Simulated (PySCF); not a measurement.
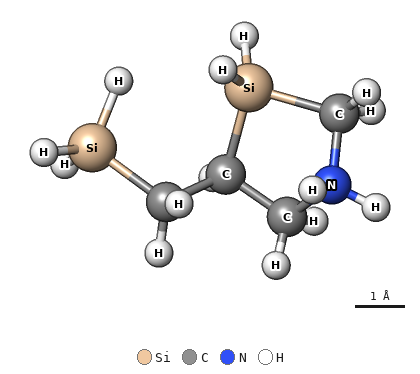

Figure 1. The input geometry (ball-and-stick view, seen on its broad side). Bond lengths as drawn: C–C 1.54 to 1.57 Å, C–H 1.09 to 1.10 Å, C–N 1.50 Å, C–Si 1.92 to 1.96 Å, H–N 1.02 Å and H–Si 1.45 to 1.48 Å.

# NMR shielding calculation, with input and output: C4H14NSi2 (charge +1)

The run: NMR shielding calculation of C4H14NSi2, charge +1, SMILES [SiH3]C[C@@H]1C[NH2+]C[SiH2]1. Method and program: GIAO X3LYP/pcSseg-1 NMR shielding, non-relativistic, gas phase (PySCF 2.14.0).

The geometry comes from this level: GFN1-xTB. Figures and captions count atoms from 1; the log counts them from 0 in places.

Input file
```
{"job": {"xc": "X3LYP", "basis": "pcSseg-1", "kind": "nmr", "pop": false}, "charge": 1, "multiplicity": 1}
Si     2.946251    -0.254330    -0.356156
C      1.321826     0.757832    -0.512885
C      0.128563    -0.246429    -0.682200
C     -1.218475     0.479343    -0.877426
N     -1.986189     0.455439     0.414972
C     -1.968882    -0.920083     1.024081
Si    -0.078971    -1.402907     0.850741
H      2.576686    -1.448910     0.429641
H      3.379940    -0.685370    -1.673589
H      3.984959     0.501864     0.314950
H      1.124982     1.391764     0.366288
H      1.317242     1.451149    -1.366756
H      0.313992    -0.795219    -1.619300
H     -1.100433     1.527529    -1.160690
H     -1.841451    -0.027480    -1.617708
H     -1.546696     1.107704     1.062821
H     -2.943093     0.762990     0.252258
H     -2.668470    -1.523692     0.432275
H     -2.415444    -0.824205     2.019339
H      0.579868    -0.909880     2.050217
H      0.084874    -2.826586     0.648656
```

The first line tells a small driver script what to run in PySCF; the rest is the geometry in Å.

Machine: 1 CPU thread, shared host.

Launch command:
```bash
OMP_NUM_THREADS=1 python <driver script> task.json out
```

The program's output
```
coarse grid: 17336 points
cycle   1  E = -794.0365928936  dE =  6.751e-01  |g| = 4.324e-01  |ddm| = 3.935e+00
cycle   2  E = -794.0236533231  dE =  1.294e-02  |g| = 5.145e-01  |ddm| = 9.435e-01
cycle   3  E = -794.0864426677  dE = -6.279e-02  |g| = 7.090e-02  |ddm| = 4.698e-01
cycle   4  E = -794.0875421140  dE = -1.099e-03  |g| = 1.813e-02  |ddm| = 8.466e-02
cycle   5  E = -794.0876051107  dE = -6.300e-05  |g| = 7.276e-03  |ddm| = 2.157e-02
cycle   6  E = -794.0876187206  dE = -1.361e-05  |g| = 1.302e-03  |ddm| = 7.569e-03
cycle   7  E = -794.0876191211  dE = -4.005e-07  |g| = 2.975e-04  |ddm| = 1.717e-03
final grid: 154888 points
cycle   8  E = -794.1333716588  dE = -4.035e-05  |g| = 6.071e-03  |ddm| = 2.760e-02
cycle   9  E = -794.1333660158  dE =  5.643e-06  |g| = 7.670e-03  |ddm| = 1.213e-02
cycle  10  E = -794.1333810926  dE = -1.508e-05  |g| = 6.419e-04  |ddm| = 7.155e-03
cycle  11  E = -794.1333811835  dE = -9.088e-08  |g| = 1.938e-04  |ddm| = 8.156e-04
cycle  12  E = -794.1333811913  dE = -7.759e-09  |g| = 6.127e-05  |ddm| = 1.721e-04
cycle  13  E = -794.1333811921  dE = -8.340e-10  |g| = 1.246e-05  |ddm| = 6.244e-05
```

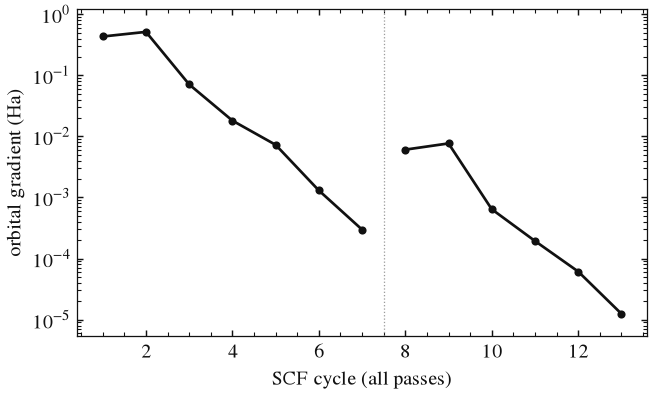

Figure 2. Convergence of the self-consistent field: orbital gradient against the SCF cycle. The dotted line marks the change from a coarse to the final integration grid. The first 7 cycles use a coarse grid, the final grid takes over at cycle 8, and the field converges after 13 cycles in all.

```
converged SCF energy = -794.1333811921

GIAO shielding tensors (ppm)
atom      isotropic    diamagn.    paramagn.     s11        s22        s33       span
  0 Si     401.877     878.721    -476.844    372.795    387.283    445.554     72.759
  1 C      161.668     251.474     -89.806    141.123    162.282    181.599     40.477
  2 C      155.247     256.030    -100.784    132.201    155.458    178.081     45.880
  3 C      116.252     251.260    -135.007     80.498    125.399    142.860     62.362
  4 N      190.551     323.112    -132.562    160.827    200.072    210.753     49.926
  5 C      139.652     253.966    -114.314    108.215    128.269    182.470     74.255
  6 Si     365.997     880.534    -514.538    338.342    351.604    408.045     69.703
  7 H       28.256      29.131      -0.874     23.726     29.767     31.276      7.550
  8 H       27.645      28.362      -0.717     24.190     25.506     33.240      9.051
  9 H       27.584      27.753      -0.169     23.995     24.844     33.913      9.918
 10 H       30.706      33.283      -2.578     26.228     30.274     35.615      9.387
 11 H       30.053      31.204      -1.151     25.242     28.319     36.597     11.355
 12 H       29.266      33.805      -4.538     24.338     28.813     34.648     10.310
 13 H       28.179      32.207      -4.028     23.383     27.958     33.195      9.812
 14 H       28.089      31.979      -3.890     22.785     27.340     34.142     11.357
 15 H       27.623      33.936      -6.313     21.907     24.559     36.402     14.495
 16 H       26.877      28.177      -1.300     18.686     23.419     38.526     19.840
 17 H       28.846      29.838      -0.992     24.321     26.379     35.837     11.516
 18 H       28.304      28.639      -0.336     23.959     25.925     35.027     11.068
 19 H       27.455      30.296      -2.841     23.546     26.399     32.419      8.873
 20 H       26.857      29.045      -2.188     23.045     24.505     33.021      9.976
```

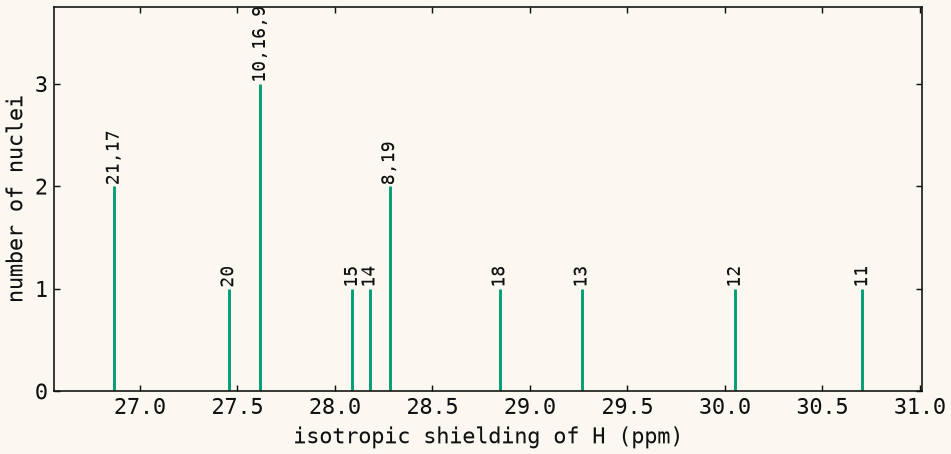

Figure 3. Isotropic shieldings of the hydrogen nuclei in this fixed geometry, labelled by atom number; shielding grows to the right, so chemical shift grows to the left. The least shielded is H21 (26.9 ppm), the most shielded H11 (30.7 ppm).

Summary

| quantity | value |
| --- | --- |
| outcome | converged |
| total energy | −794.133381 hartree |
| HOMO | −12.22 eV |
| LUMO | −4.64 eV |
| isotropic shielding, Si | 366.0 to 401.9 ppm |
| isotropic shielding, C | 116.3 to 161.7 ppm |
| isotropic shielding, N | 190.6 ppm |
| isotropic shielding, H | 26.9 to 30.7 ppm |
| wall time | 31 s |
| peak memory | 0.97 GiB |

Hardware used: one thread of Arm Neoverse V1. The machine was shared with other jobs.
